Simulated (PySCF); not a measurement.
Input file:

```
{"job": {"kind": "nmr", "xc": "PBE0", "basis": "pcSseg-1"}, "charge": 0, "multiplicity": 1}
C      2.678435    -1.577628     0.438536
O      1.307008    -1.298366     0.565018
Si     0.499324     0.080964     0.784357
C     -1.284704    -0.294065     0.333398
Si    -1.527699    -0.752159    -1.514613
Si    -2.464455     1.095575     0.899334
C      1.237076     1.375164    -0.481592
F      0.463884     2.455351    -0.712122
F      1.482842     0.832694    -1.696012
F      2.428833     1.862869    -0.061565
H      2.773903    -2.627440     0.162395
H      3.191270    -1.399780     1.384650
H      3.131674    -0.956330    -0.334882
H      0.796454     0.714951     2.073077
H     -1.557375    -1.182200     0.908635
H     -1.362127     0.439556    -2.344836
H     -2.896122    -1.260215    -1.662246
H     -0.587629    -1.798609    -1.919928
H     -2.200022     2.333488     0.174606
H     -3.844249     0.660466     0.665382
H     -2.275241     1.312655     2.337937
```

Command:

```sh
OMP_NUM_THREADS=1 python probes_run.py task.json out
```

Geometry: GFN2-xTB.

Level of theory: PySCF 2.14.0, PBE0/pcSseg-1, SCF density, gas phase, non-relativistic.

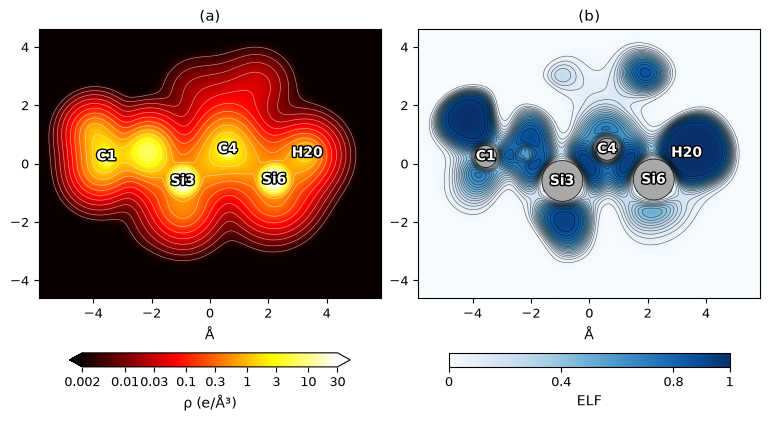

C3H11F3OSi3. (a) total electron density; (b) ELF on the plane of atoms Si3, C4 and Si6. Grey discs cover the atomic cores in the ELF map.

> What does the map show?

- Atoms in the plane: C, Si and H.
- C–Si (1.88 Å): ρ at the midpoint is about 0.93 e/Å³; the ELF peaks at about 0.95 between the atoms: localised, covalent bonding.
- C–Si (1.91 Å): the density is about 0.86 e/Å³ at the midpoint; the ELF peaks at about 0.95 between the atoms (a shared electron pair).
- Si–H (1.47 Å): ρ at the midpoint is about 0.8 e/Å³; the ELF climbs to about 1 towards the hydrogen, as it does in any bond to H.
- The ELF also peaks beside O2, away from the bonds: lone-pair regions.

The PBE0/pcSseg-1 NMR shielding run behind this (21 atoms in its input) took 2.3 min of wall time on one thread of Arm Neoverse N1, with a peak memory of 1.1 GiB. The host was shared with other jobs, which can slow a run.
